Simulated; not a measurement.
## Electronic structure of CH3NOSi in real space

Input file:

```
crystal:
  periodic: [false, false, false]
  atoms:
    - {symbol: N, position_ang: [1.955804, -1.202325, 1.496337]}
    - {symbol: C, position_ang: [1.055970, -1.072294, 0.784647]}
    - {symbol: O, position_ang: [0.058330, -0.960290, -0.005405]}
    - {symbol: Si, position_ang: [-0.617592, 0.521402, -0.484071]}
    - {symbol: H, position_ang: [-1.727112, 0.118871, -1.367847]}
    - {symbol: H, position_ang: [-1.085230, 1.230025, 0.726414]}
    - {symbol: H, position_ang: [0.420929, 1.296712, -1.195776]}
basis:
  gaussian: {orbitals: def2-TZVPP}
hamiltonian: {xc: pbe0, dispersion: d4}
output: {orbitals: {seedname: orbitals}}
```

Launched as:

```sh
dft run in.yaml --threads 2 --pin off --events-out ev --progress --plain --max-ram 4352MiB
```

Geometry: PBE0-D4/def2-TZVP.

Theory: RKS PBE0-D4/def2-TZVPP.

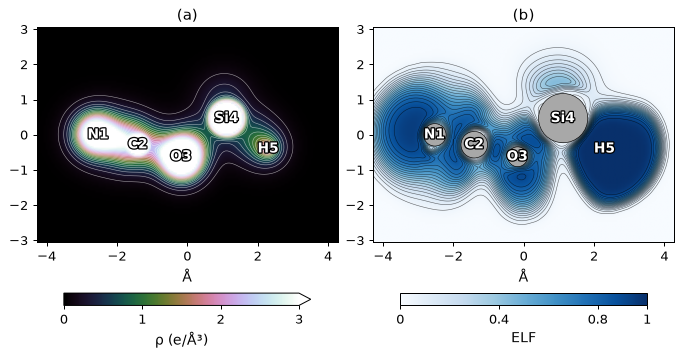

Figure 1. (a) total electron density; (b) electron localisation function on the plane of atoms O3, Si4 and H5. Grey discs cover the atomic cores in the ELF map.

Read the bonding off the picture.

- The plane passes through N, C, O, Si and H nuclei.
- C–N (1.15 Å): ρ is about 3.5 e/Å³ halfway; the ELF peaks at about 0.85 between the atoms; a multiple bond.
- C–O (1.28 Å): ρ is about 2.8 e/Å³ halfway; the ELF peaks at about 0.85 between the atoms (a short, strongly polar bond).
- Si–O (1.70 Å): ρ is about 1 e/Å³ halfway; the ELF peaks at about 0.90 between the atoms, as expected for a shared but strongly polarised pair.
- Si–H (1.47 Å): the density is about 0.85 e/Å³ at the midpoint; the ELF climbs to about 1 towards the hydrogen, as it does in any bond to H.
- The ELF also peaks beside O3 and N1, away from the bonds: lone-pair regions.

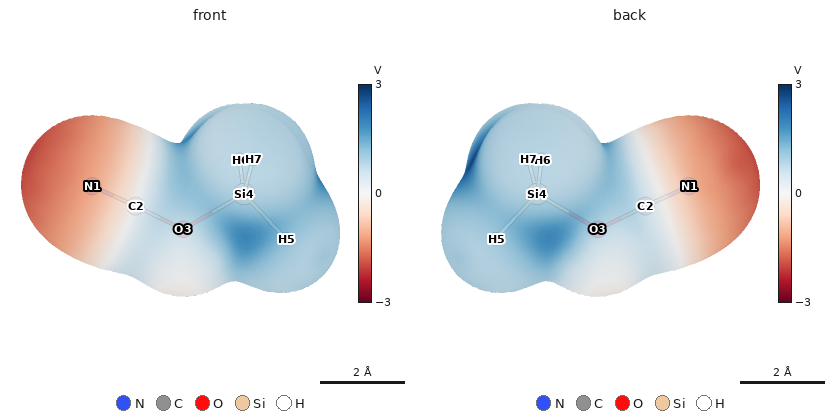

Figure 2. The molecular electrostatic potential painted on the density surface at 0.002 e/bohr³, seen from the front and from behind; the colour scale runs from red (negative) to blue (positive).

Where is the surface potential most negative and most positive?

The most negative region (about −2.0 V) lies over N1, the most positive (about +2.6 V) over Si4. N1 is a likely acceptor of a hydrogen bond.

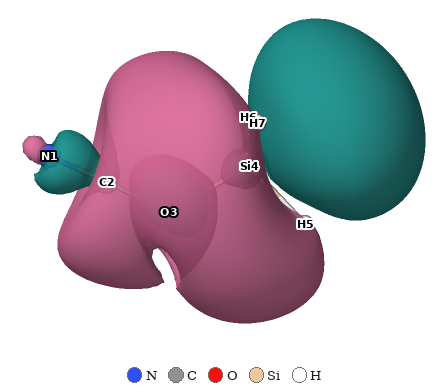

Figure 3. The LUMO at ±0.05 Å⁻³ᐟ² (teal and pink are the two phases), seen across its widest extent.

What is the character of this orbital?

Its weight (Hirshfeld) is mainly on Si4 (about 60 %), O3 (about 10 %), C2 (about 10 %), H5 (about 5 %), H7 (about 5 %) and H6 (about 5 %). Its energy is −0.99 eV.

The PBE0-D4/def2-TZVPP single point behind this (7 atoms in its input) took 2.2 s of wall time on 2 threads of Arm Neoverse V1. The host was shared, and the program was a development build.
